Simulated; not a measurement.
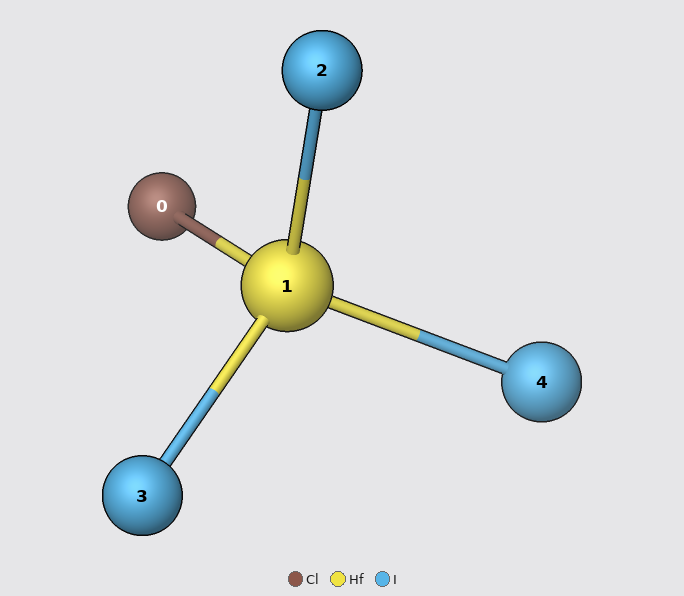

The picture shows the input geometry. Atoms are numbered from 0, in the order of the input.

The calculation was set up as follows.

```yaml
crystal:
  periodic: [false, false, false]
  atoms:
    - {symbol: Cl, position_ang: [-0.495917, -0.577888, 2.248780]}
    - {symbol: Hf, position_ang: [-0.005073, -0.031513, 0.058933]}
    - {symbol: I, position_ang: [2.273351, -1.239369, -0.668452]}
    - {symbol: I, position_ang: [-2.001934, -0.849356, -1.529437]}
    - {symbol: I, position_ang: [0.279574, 2.624427, -0.151322]}
basis:
  gaussian: {orbitals: def2-SVP}
magnetization: {spin_polarized: true, initial_magnetization: 0}
hamiltonian: {xc: {name: r2SCAN}}
md: {timestep: 2 fs, n_steps: 30, ensemble: nvt_langevin, temperature: 300, initial_velocities: maxwell_boltzmann, friction: 0.01, seed: 9}
```

It was started with:

```sh
dft run in.yaml --threads 4 --pin off --events-out ev --progress --plain --max-ram 11315MiB
```

Output (its end):

```
mean field -38145.15965117 eV, -1401.8087614625 hartree, gradient 9.5e-6 eV, S^2 0.000000; 1 other end points of the search recorded, 0 dependent functions left out
the calculation of the forces begins
reference -38145.15967140 eV, -1401.8087622061 hartree; 52, 52 occupied and 76, 76 virtual orbitals, 1457 factors
md step    30: t =    60.00 fs  T =   256.3 K  F+E_penalty+E_count = -38145.15965117 eV  E_kin = 0.165647 eV  (31 SCF iters)
Total energy: -38145.15967140 eV, -1401.8087622061 hartree
Atom 0 at    -0.520248    -0.677801     2.313539 Å, force    -0.001095     0.122677    -0.305019 eV/Å
Atom 1 at    -0.070881    -0.037735     0.098431 Å, force     0.448244    -0.347535    -0.361073 eV/Å
Atom 2 at     2.219680    -1.340453    -0.741770 Å, force    -0.627330     0.380290     0.263184 eV/Å
Atom 3 at    -2.043498    -0.753310    -1.637772 Å, force     0.224905     0.092211     0.318447 eV/Å
Atom 4 at     0.318939     2.633856    -0.135882 Å, force    -0.044723    -0.247643     0.084461 eV/Å
Dipole moment:    -0.043995     0.065276    -0.029834 e Å
```

The calculation finished and met its thresholds.

The run behind this (5 atoms in its input) needed 5.5 min on 4 threads of Arm Neoverse V2. The host was shared, so the time is rough. The program was a development build.
